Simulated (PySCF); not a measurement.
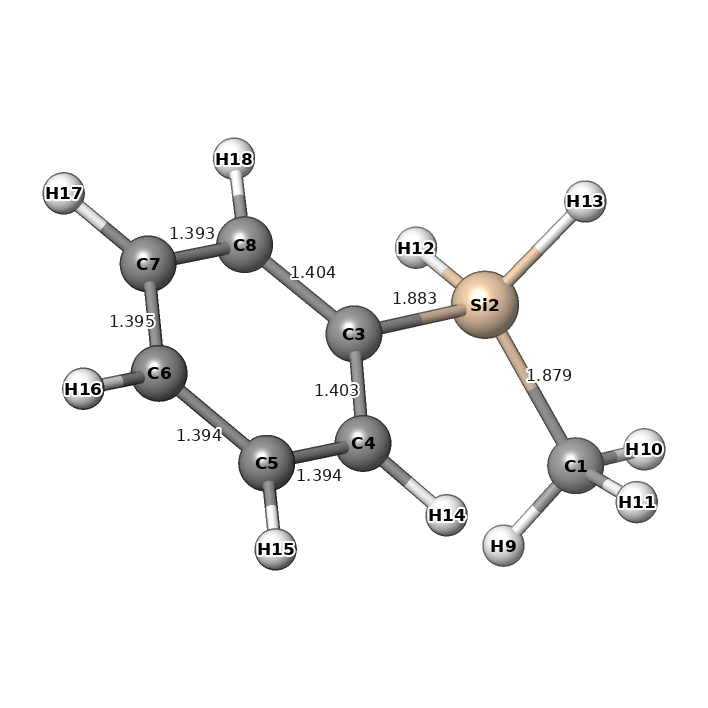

Bond lengths are marked in Å; every bond is drawn as one stick. The computed structure is the end point of a PBE0-D3(BJ)/def2-SVP optimisation. No frequency run is at hand to confirm it as a minimum.

### Assign a bond order to each marked bond.

C1–Si2 single; Si2–C3 single; C3–C4 aromatic; C3–C8 aromatic; C4–C5 aromatic; C5–C6 aromatic; C6–C7 aromatic; C7–C8 aromatic.

### Give the structure as SMILES.

C[SiH2]c1ccccc1

The PBE0-D3(BJ)/def2-SVP geometry optimisation behind this (18 atoms in its input) took 86 s (wall time) on one thread (processor not recorded).
